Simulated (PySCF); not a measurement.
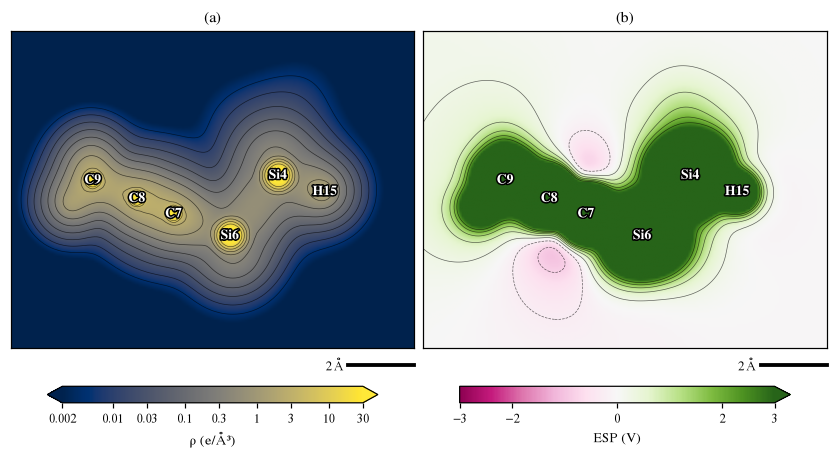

The picture shows: C$_{6}$H$_{14}$Si$_{3}$. (a) total electron density; (b) molecular electrostatic potential on the plane of atoms Si4, Si6 and C7.

Geometry: GFN2-xTB.

All numbers below come from PySCF, PBE0/pcSseg-1, SCF density, gas phase, non-relativistic.

The calculation's input:

```
{"job": {"kind": "nmr", "xc": "PBE0", "basis": "pcSseg-1"}, "charge": 0, "multiplicity": 1}
C     -2.017418    -2.084428    -0.624044
C     -2.540026    -0.892684    -0.388216
C     -1.854407     0.393947    -0.651363
Si    -1.057931     1.080681     0.965295
Si    -0.174602     3.171490     0.479308
Si     0.404592    -0.540368     1.779148
C      1.702586    -0.829295     0.498544
C      2.523903    -0.996964    -0.367778
C      3.515764    -1.198232    -1.401495
H     -2.540202    -2.995738    -0.389048
H     -1.041643    -2.192162    -1.069868
H     -3.518286    -0.812543     0.069201
H     -2.562931     1.122824    -1.046575
H     -1.067168     0.254343    -1.393491
H     -2.195315     1.222287     1.907758
H      0.404554     3.780410     1.679500
H      0.904656     3.084556    -0.509278
H     -1.133036     4.146240    -0.053654
H      1.106354    -0.082114     2.990288
H     -0.178120    -1.854791     2.083420
H      3.832608    -0.236338    -1.805454
H      4.384289    -1.714585    -0.992305
H      3.097027    -1.799552    -2.208677
```

Command:

```sh
OMP_NUM_THREADS=1 python probes_run.py task.json out
```

### What does the map show?

- Atoms in the plane: Si, C and H.
- C–C (1.21 Å): the density is about 2.7 e/Å³ at the midpoint.
- C–Si (1.85 Å): the density is about 0.92 e/Å³ at the midpoint.
- Si–Si (2.33 Å): ρ at the midpoint is about 0.65 e/Å³.
- Si–H (1.48 Å): the density is about 0.77 e/Å³ at the midpoint.
- Outside the dense part of the molecule the potential is most negative (−1.0 V) near C7.

Run time: the PBE0/pcSseg-1 NMR shielding run behind this (23 atoms in its input) took 2.3 min of wall time on one thread of Arm Neoverse N1, with a peak memory of 1.1 GiB. The host was shared, so the time is rough.
